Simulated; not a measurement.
# Calculations on C3H6BN

### Relaxation

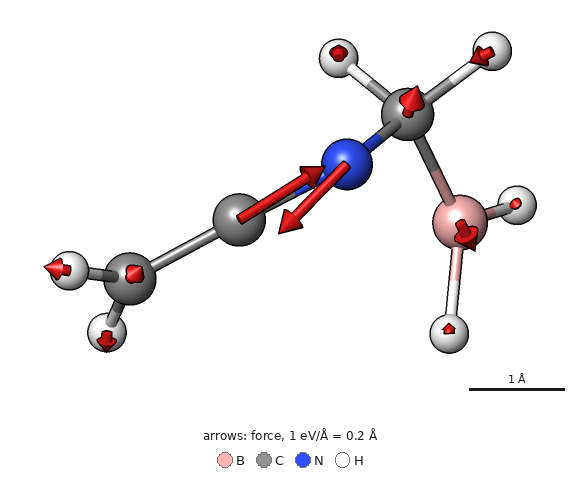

Starting geometry of C3H6BN with the computed forces as red arrows. The picture is a ball-and-stick view, seen from a free direction.

The run was meant to prepare an end point of a later path (torsion) calculation, from a guessed geometry; whether the relaxed structure still is that end point isn't judged here.

These are results of an electronic-structure code, RKS B3LYP-D4/6-31G*, not measurements.

The input:
```yaml
crystal:
  periodic: [false, false, false]
  atoms:
    - { symbol: B, position_ang: [-1.3844, 0.65, 0.9438] }
    - { symbol: C, position_ang: [-0.2494, -0.3234, 1.2543] }
    - { symbol: "N", position_ang: [0.9457, 0.0571, 0.542] }
    - { symbol: C, position_ang: [1.1877, -0.0871, -0.7049] }
    - { symbol: C, position_ang: [1.2524, -0.2614, -2.0047] }
    - { symbol: H, position_ang: [-2.4898, 0.5579, 1.4357] }
    - { symbol: H, position_ang: [-1.2435, 1.5978, 0.188] }
    - { symbol: H, position_ang: [-0.5068, -1.3377, 0.9727] }
    - { symbol: H, position_ang: [-0.0521, -0.2729, 2.39] }
    - { symbol: H, position_ang: [0.3894, -0.1815, -2.611] }
    - { symbol: H, position_ang: [2.2163, -0.4559, -2.3853] }
basis:
  gaussian: { orbitals: "6-31G*" }
hamiltonian:
  xc: b3lyp
  dispersion: d4
relax:
  f_tol: 0.015
  max_steps: 40
```

Command:
```bash
dft run input.yaml --threads 1 --pin off --max-ram 2048MiB --backend cpu --events-out ev --progress --plain --runs-dir out
```

Q: Is this structure relaxed? If not, where do the atoms go?

A: It isn't relaxed: the largest force vector, on C4, is 5.61 eV/Å. The final displacements have little in common with the starting forces (cosine between the two patterns 0.12). Over 22 accepted moves (23 points after the start) the energy falls by 106.4 kJ/mol. Largest force component: 5.2 eV/Å at the start, 0.014 eV/Å at the end. The line search rejected the trial step at point 7 of the run, counted from 0. H7 moves most after the best rigid fit: 0.74 Å. By element the largest moves are H 0.74 Å, N 0.51 Å, B 0.36 Å, C 0.27 Å. Some distances before and after: N3–C4 1.278 → 1.224 Å, C2–H9 1.154 → 1.104 Å, B1–C2 1.527 → 1.564 Å, C5–H11 1.054 → 1.085 Å. Bond angles that change, for instance: C2–B1–H6 123.1° → 117.6°, H6–B1–H7 114.5° → 120.0°, C4–C5–H11 115.3° → 120.7°. Among other motions, groups turn about C2–N3 by about 35°.

### Relaxation

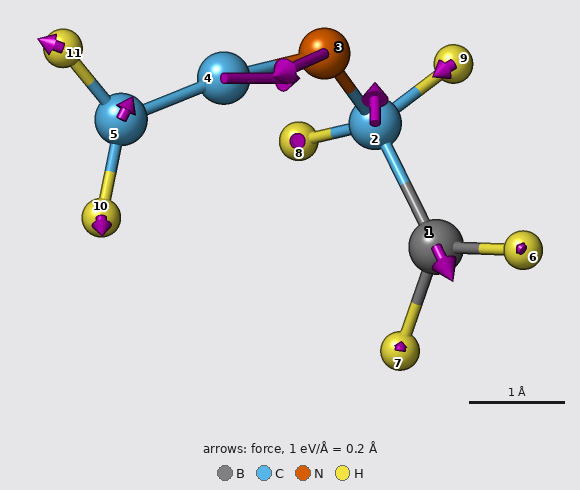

Starting geometry of C3H6BN with the computed forces as purple arrows. A ball-and-stick model, seen from a free direction.

The run was meant to prepare an end point of a later path (torsion) calculation, from a guessed geometry; whether the relaxed structure still is that end point isn't judged here.

All numbers below come from an electronic-structure code, RKS B3LYP-D4/6-31G*. (no spin polarisation; force threshold 0.015 eV/Å; at most 40 steps)

Q: Is this structure relaxed? If not, where do the atoms go?

A: It isn't relaxed: the largest force vector, on C4, is 5.42 eV/Å. The final displacements have little in common with the starting forces (cosine between the two patterns 0.10). The energy falls by 1.202 eV in 19 accepted moves (21 points after the start). The largest force component goes from 3.9 to 0.011 eV/Å. The line search rejected the trial steps at points 13, 17 of the run, counted from 0. The atom that moves furthest after the best rigid fit is H7 (1.40 Å). By element the largest moves are H 1.40 Å, N 0.45 Å, B 0.37 Å, C 0.27 Å. Some distances before and after: N3–C4 1.278 → 1.223 Å, C2–H9 1.154 → 1.104 Å, B1–C2 1.527 → 1.564 Å, C5–H11 1.054 → 1.085 Å. Bond angles that change, for instance: H6–B1–H7 114.5° → 120.0°, C4–C5–H11 115.3° → 120.7°, B1–C2–N3 110.3° → 115.4°. Among other motions, groups turn about B1–C2 by about 55°, C2–N3 by about 35°. Cost: 49 s on 1 thread of Intel(R) Xeon(R) 6975P-C (Granite Rapids), on a shared host, peak memory 0.19 GiB.

### Path

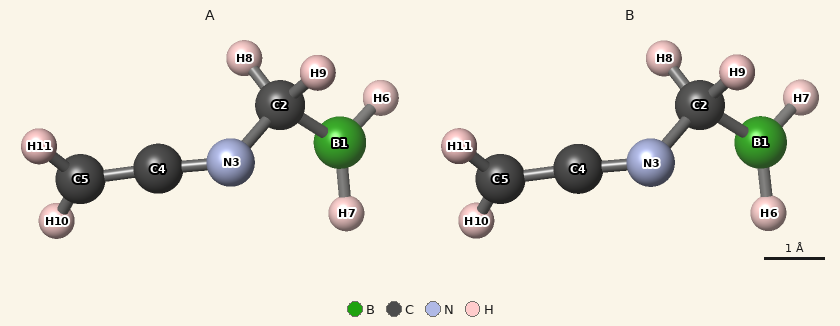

The two relaxed end points of a path for C$_{3}$H$_{6}$BN. Style: ball-and-stick. Shown at a tilt.

Level of theory: RKS B3LYP-D4/6-31G*.

Input file:
```yaml
crystal:
  periodic: [false, false, false]
  atoms:
    - { symbol: B, position_ang: [-1.585404, 0.703208, 1.233297] }
    - { symbol: C, position_ang: [-0.301768, -0.173692, 1.062765] }
    - { symbol: "N", position_ang: [0.763236, 0.421787, 0.252802] }
    - { symbol: C, position_ang: [1.079375, -0.006205, -0.849007] }
    - { symbol: C, position_ang: [1.477559, -0.402901, -2.03828] }
    - { symbol: H, position_ang: [-2.488561, 0.246535, 1.871627] }
    - { symbol: H, position_ang: [-1.678663, 1.797974, 0.766427] }
    - { symbol: H, position_ang: [-0.584388, -1.182928, 0.714957] }
    - { symbol: H, position_ang: [0.090498, -0.325399, 2.08344] }
    - { symbol: H, position_ang: [1.010349, -0.013897, -2.936474] }
    - { symbol: H, position_ang: [2.283268, -1.121581, -2.140953] }
basis:
  gaussian: { orbitals: "6-31G*" }
hamiltonian:
  xc: b3lyp
  dispersion: d4
neb:
  order_check: false
  images: 9
  f_tol: 0.05
  max_iterations: 59
  initial_path: idpp
  final_atoms:
    - { symbol: B, position_ang: [-1.58747127, 0.70448504, 1.24076095] }
    - { symbol: C, position_ang: [-0.30768307, -0.17491247, 1.05440233] }
    - { symbol: "N", position_ang: [0.75640977, 0.42631563, 0.24735241] }
    - { symbol: C, position_ang: [1.07982444, -0.0025437, -0.8517998] }
    - { symbol: C, position_ang: [1.48328401, -0.40384939, -2.03783849] }
    - { symbol: H, position_ang: [-1.67378316, 1.80861408, 0.79680699] }
    - { symbol: H, position_ang: [-2.49291849, 0.2402836, 1.87005108] }
    - { symbol: H, position_ang: [-0.589559, -1.18226693, 0.70114391] }
    - { symbol: H, position_ang: [0.08697826, -0.33196468, 2.07382511] }
    - { symbol: H, position_ang: [1.01764427, -0.02180617, -2.93990844] }
    - { symbol: H, position_ang: [2.29277524, -1.11945401, -2.13419505] }
```

Command:
```bash
dft run input.yaml --threads 1 --pin off --max-ram 2048MiB --backend cpu --events-out ev --progress --plain --runs-dir out
```

Q: What barrier does the band find between them, and by what path?

A: The barrier is about 13.8 kJ/mol in both directions, with image 4 at the top; the ends have the same energy. The motion is a rotation about the B1–C2 bond by about 180°. No bond forms or breaks between the ends. Among the angles between lasting bonds that change up to the highest image: B1–C2–N3 115.4° → 103.1°, B1–C2–H9 105.5° → 113.7°. The band converged in 21 iterations, with a climbing image at the top. At the top, the vibrational analysis gives one imaginary mode (190i cm⁻¹), as a transition state must have.

Energies of the converged images:

```json
{"image": "0", "path (Å)": "0.00", "E (kJ/mol)": "0.0"}
{"image": "1", "path (Å)": "0.57", "E (kJ/mol)": "0.5"}
{"image": "2", "path (Å)": "1.15", "E (kJ/mol)": "3.1"}
{"image": "3", "path (Å)": "1.72", "E (kJ/mol)": "10.2"}
{"image": "4", "path (Å)": "2.29", "E (kJ/mol)": "13.8"}
{"image": "5", "path (Å)": "2.77", "E (kJ/mol)": "12.6"}
{"image": "6", "path (Å)": "3.25", "E (kJ/mol)": "12.8"}
{"image": "7", "path (Å)": "3.73", "E (kJ/mol)": "11.7"}
{"image": "8", "path (Å)": "4.21", "E (kJ/mol)": "6.8"}
{"image": "9", "path (Å)": "4.68", "E (kJ/mol)": "1.7"}
{"image": "10", "path (Å)": "5.16", "E (kJ/mol)": "0.0"}
```

The geometry at the top of the path:

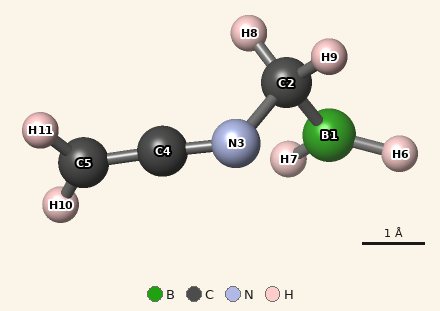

Cost: 6.3 min on 1 thread of Intel(R) Xeon(R) 6975P-C (Granite Rapids) (shared host), peak memory 0.19 GiB.
